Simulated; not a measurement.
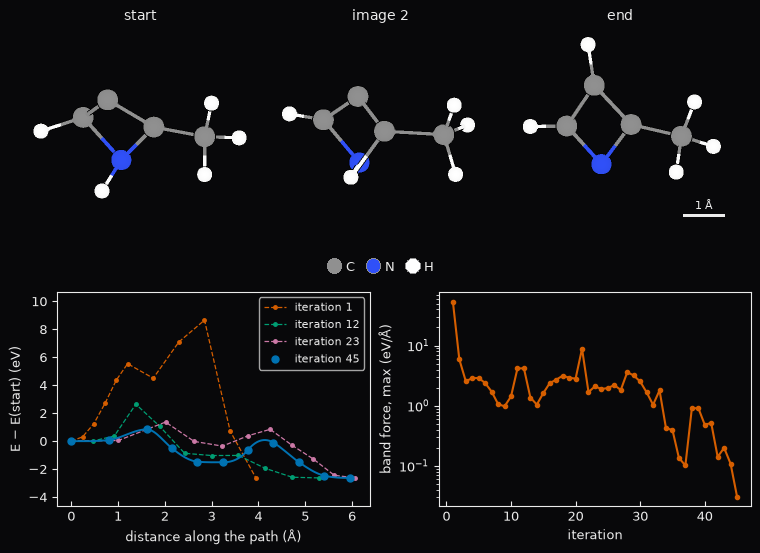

A nudged-elastic-band calculation for C₄H₅N. Images are numbered from 0 (start) to 10 (end). The plot follows the band through its iterations. The picture is a ball-and-stick view, seen at a tilt.

The calculation used an electronic-structure code, RKS PBE0-D4/cc-pVDZ. Set-up: 9 movable images; climbing image; force threshold 0.05 eV/Å; iteration limit 60; starting path through a guess of the saddle point.

> How did the profile develop, and is the result final?

The run is converged, with reservations. The band converged in 45 iterations. The largest component of the band force went from 54 to 0.031 eV/Å. The climbing image converged on the top of the path. Its vibrational analysis gives one imaginary mode (1068i cm⁻¹), as a transition state must have. The first iteration put the highest image at 8.66 eV. The energy climbs by 0.85 eV to image 2 and then falls by 3.48 eV, so the end point sits at −2.63 eV.

Cost: 23 min on 2 threads of Arm Neoverse N1 (shared host), peak memory 0.21 GiB.
